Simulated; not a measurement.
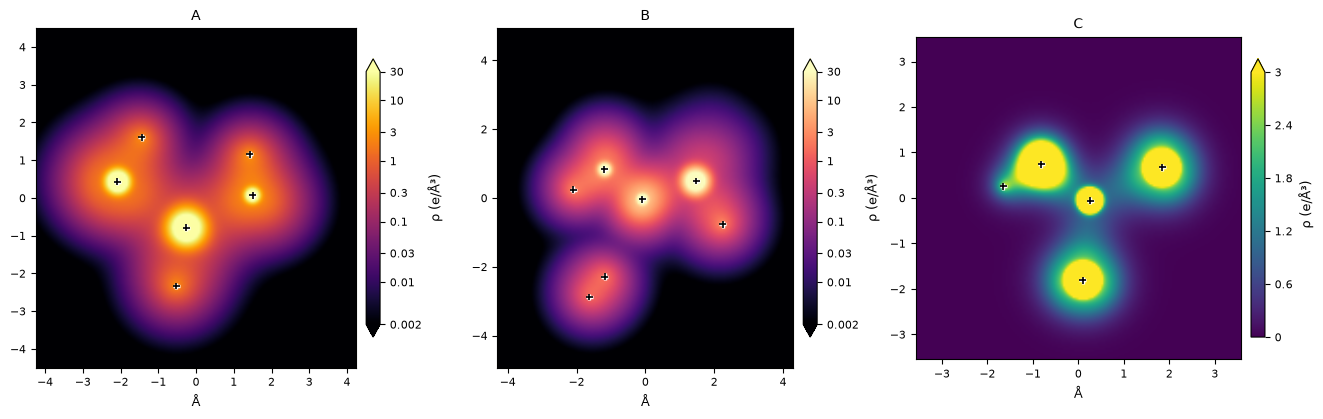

The total electron density of 3 systems, each on a plane through atoms (crosses mark nuclei in the plane).

Computed with an electronic-structure code, RKS PBE0-D4/def2-TZVPP.

System 1: CH₅GaS, the plane of atoms S3, Ga1 and H5. The reactant side of a reaction path; geometry: PBE0-D4/def2-TZVP.

```xyz
8

Ga   -0.8410    0.1601    0.4411
C     1.1073    0.2586    0.2502
S    -2.0483   -0.8445   -1.1102
H    -1.0003   -1.1710   -1.8840
H    -1.6881    0.7380    1.6220
H     1.5897   -0.2194    1.1064
H     1.4272    1.3036    0.2375
H     1.4536   -0.2254   -0.6631
```

System 2: BCl₂HO···CH₄, the plane of atoms Cl3, B1 and Cl4. The reactant side of a reaction path; geometry: PBE0-D4/def2-TZVP.

| atom | x (Å) | y (Å) | z (Å) |
| --- | --- | --- | --- |
| B | -0.8508 | 0.5249 | -1.4819 |
| O | 0.3642 | 0.9593 | -1.8458 |
| Cl | -1.3945 | -1.1064 | -1.8663 |
| Cl | -1.9097 | 1.6111 | -0.6193 |
| H | 1.1334 | 0.2526 | 1.0080 |
| C | 0.5823 | -0.4572 | 1.6249 |
| H | 0.8808 | 0.2974 | -2.3153 |
| H | 1.2382 | -0.8460 | 2.4034 |
| H | 0.2244 | -1.2829 | 1.0095 |
| H | -0.2681 | 0.0472 | 2.0827 |

System 3: CH₇NOSi···H₂, the plane of atoms O2, Si1 and H4. The reactant side of a reaction path; geometry: PBE0-D4/def2-TZVP.

```xyz
13

Si   -1.1900    0.1591   -0.5025
O     0.2210    0.4638    0.2892
C     1.4811    0.1509   -0.2524
H    -2.2117    0.7099    0.4135
H    -1.1551    0.8303   -1.8301
N    -1.5313   -1.4771   -0.8391
H     0.8038    1.3835    2.5512
H     1.1291    1.6269    3.1794
H     1.6316    0.6316   -1.2269
H     1.6070   -0.9308   -0.3750
H     2.2505    0.5131    0.4321
H    -1.2830   -1.9094   -1.7118
H    -1.7529   -2.1522   -0.1275
```

### Match each panel to its system.

Panel A is system 1, CH₅GaS: the plane holds Ga, C, S and H. C–Ga (1.96 Å): ρ is about 0.79 e/Å³ halfway. Panel B is system 3, CH₇NOSi···H₂: the plane holds Si, O, C and H. O2···H7 (2.51 Å): the density falls to about 0.05 e/Å³ on the way (a weak contact between the two molecules). Panel C is system 2, BCl₂HO···CH₄: the plane holds B, O, Cl and H. B–O (1.34 Å): the density is about 2.2 e/Å³ at the midpoint.

Timing: 3 timed runs behind this (PBE0-D4/def2-TZVPP; inputs of 8 to 13 atoms) took 7.5 to 12 s of wall time each, on 4 threads of Intel Xeon at 2.5 GHz. Launch command: `dft run in.yaml --threads 4 --pin off --events-out ev --progress --plain --max-ram 9574MiB`. The hosts were shared, and the program was a development build.
